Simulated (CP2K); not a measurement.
# C2H4OSi: an attempt with CP2K

Aim: energy and gradient of C2H4OSi.

The calculation is run with CP2K 2026.2.

4 further runs of the same task are left out: 1 that didn't finish, 3 set aside as unsound or not needed.

## Step 1: The system as given

The species is C2H4OSi (8 atoms), meant as a triplet with charge 0.

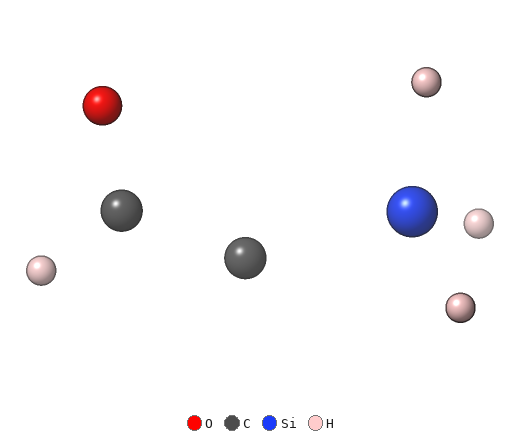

Viewed from a chosen angle; oxygen red, carbon dark grey, silicon blue, hydrogen pink.

## Step 2: The run

molecule.inp

```
&FORCE_EVAL
  METHOD QS
  &DFT
    MULTIPLICITY 3
    SPIN_POLARIZED T
    &QS
      METHOD PM3
      EPS_DEFAULT 1.0E-10
      &SE
        &COULOMB
          CUTOFF [angstrom] 50
          RC_RANGE [angstrom] 0
        &END COULOMB
        &EXCHANGE
          CUTOFF [angstrom] 50
          RC_RANGE [angstrom] 0
        &END EXCHANGE
      &END SE
    &END QS
    &POISSON
      PERIODIC NONE
      POISSON_SOLVER ANALYTIC
    &END POISSON
    &SCF
      SCF_GUESS ATOMIC
      EPS_SCF 1.0E-07
      MAX_SCF 59
      ADDED_MOS 2
      &DIAGONALIZATION
        ALGORITHM STANDARD
      &END DIAGONALIZATION
      &MIXING
        METHOD DIRECT_P_MIXING
        ALPHA 0.4
      &END MIXING
    &END SCF
    &PRINT
      &MOMENTS
        PERIODIC F
        REFERENCE COM
        MAX_MOMENT 1
      &END MOMENTS
      &MO ON
        ENERGIES T
        OCCUPATION_NUMBERS T
        NDIGITS 6
        &EACH
          QS_SCF 0
        &END EACH
        ADD_LAST NUMERIC
      &END MO
      &HIRSHFELD OFF
      &END HIRSHFELD
    &END PRINT
  &END DFT
  &SUBSYS
    &CELL
      ABC 24.7 20.7 20.7
      PERIODIC NONE
    &END CELL
    &COORD
      O      3.680374    -1.085742     1.777930
      C      3.168050     0.649064     0.314167
      C      0.720420     1.000062    -0.595339
      Si    -2.434931    -0.424659    -0.306362
      H      4.637256     1.982266    -0.331004
      H     -3.268754    -0.904895    -2.904169
      H     -2.487371    -2.751233     1.189129
      H     -4.015044     1.535138     0.855649
    &END COORD
    &TOPOLOGY
      &CENTER_COORDINATES
      &END CENTER_COORDINATES
    &END TOPOLOGY
  &END SUBSYS
  &PRINT
    &FORCES ON
    &END FORCES
  &END PRINT
&END FORCE_EVAL
&GLOBAL
  PROJECT molecule
  RUN_TYPE ENERGY_FORCE
  PRINT_LEVEL MEDIUM
&END GLOBAL
```

Launch:

```console
OMP_NUM_THREADS=1 cp2k.psmp -i molecule.inp -o molecule.out
```

What it wrote:

```text
CP2K| version string:                                       CP2K version 2026.2
 CP2K| Input file name                                              molecule.inp

 GLOBAL| Basis set file name                                           BASIS_SET
 GLOBAL| Potential file name                                           POTENTIAL
 GLOBAL| Coordinate file name                                      __STD_INPUT__
 GLOBAL| Method name                                                        CP2K
 GLOBAL| Project name                                                   molecule
 GLOBAL| Run type                                                   ENERGY_FORCE
 GLOBAL| FFT library                                                       FFTW3
 GLOBAL| Diagonalization library                                       ScaLAPACK
 GLOBAL| Global print level                                               MEDIUM
 GLOBAL| Total number of message passing processes                             1
 GLOBAL| Number of threads for this process                                    1
 GLOBAL| CPU model name                                                  UNKNOWN

[... 161 lines left out ...]
  Step     Update method      Time    Convergence         Total energy    Change
[... 14 lines left out ...]
  Total energy [eV]:                                         -619.00163039518088

  Atomic reference energy [eV]:                               663.02490375884088
  Heat of formation [kcal/mol]:                              1015.20088155362453

 *******************************************************************************
 *   ___                                                                       *
 *  /   \                                                                      *
 * [ABORT]                                                                     *
 *  \___/     SCF run NOT converged. To continue the calculation regardless,   *
 *    |             please set the keyword IGNORE_CONVERGENCE_FAILURE.         *
 *  O/|                                                                        *
 * /| |                                                                        *
 * / \                                                            qs_scf.F:702 *
 *******************************************************************************

 ===== Routine Calling Stack =====

            4 scf_env_do_scf
            3 qs_energies
            2 qs_forces
            1 CP2K

Program received signal SIGABRT: Process abort signal.

Backtrace for this error:
#0  0x5d865a4af957 in ???
#1  0x5d867ad64cac in __pthread_kill_implementation
#2  0x5d867ad0bfb7 in raise
#3  0x5d867acf5d37 in abort
#4  0x5d865ab82d83 in ???
#5  0x5d865ab84297 in ???
#6  0x5d865ba599ab in ???
#7  0x5d865ba63c7b in ???
#8  0x5d865b8d555b in ???
#9  0x5d865a764d13 in ???
#10  0x5d865a55a0cf in ???
#11  0x5d865ae3745f in ???
#12  0x5d865ae39d0b in ???
#13  0x5d865a550db3 in ???
#14  0x5d865a54ef13 in ???
#15  0x5d867acf6573 in __libc_start_call_main
#16  0x5d867acf6657 in __libc_start_main_impl
#17  0x5d865a54f06f in ???
#18  0xffffffffffffffff in ???
```

It took 0.52 s on 1 thread of Arm Neoverse N1, shared host; peak memory 0.14 GiB.

## Step 3: Diagnosis

The iterations ended before the threshold was met.

The telling line is `\___/     SCF run NOT converged. To continue the calculation regardless,`. The cause is that numbers in bohr are read as ångström, which stretches the molecule by 1.89.
